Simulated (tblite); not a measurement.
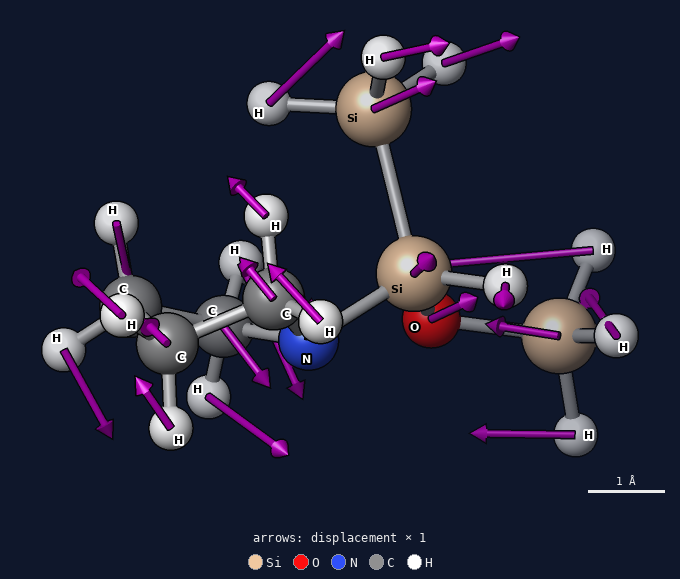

This is a relaxation of C$_{4}$H$_{15}$NOSi$_{3}$. The starting structure is drawn; purple arrows show the displacements, at their true length. The two geometries are superimposed by the best rigid fit.

The picture is a ball-and-stick view, seen at a tilt.

Level of theory: GFN2-xTB geometry optimisation, gas phase (tblite). 

Q: Which element moves most?

A: Hydrogen: up to 2.51 Å, against 1.22 Å for silicon.

Q: What did the optimiser do to the structure, and how much energy did it gain?

A: The atom that moves furthest after the best rigid fit is an H atom (2.51 Å). Largest moves by element: H 2.51 Å, Si 1.22 Å, C 1.10 Å, O 1.04 Å, N 0.57 Å. Among the contacts that change: Si–Si 2.827 → 3.190 Å, O–Si 1.730 → 1.611 Å, O–Si 1.723 → 1.629 Å, N–Si 1.785 → 1.713 Å. Among the angles between lasting bonds that change: Si–O–Si 109.9° → 159.7°, Si–N–C 106.9° → 125.9°, O–Si–H 111.6° → 99.8°. Among other motions, torsion angles change about O–Si by about 120°, C–C by about 40°, C–C by about 25°. Over 275 geometry steps the energy falls by 1.448 eV.

Time and hardware: the GFN2-xTB geometry optimisation behind this (24 atoms in its input) took 5.8 s on one thread of Arm Neoverse N1, with a peak memory of 0.18 GiB. The host was shared, so the time is rough.
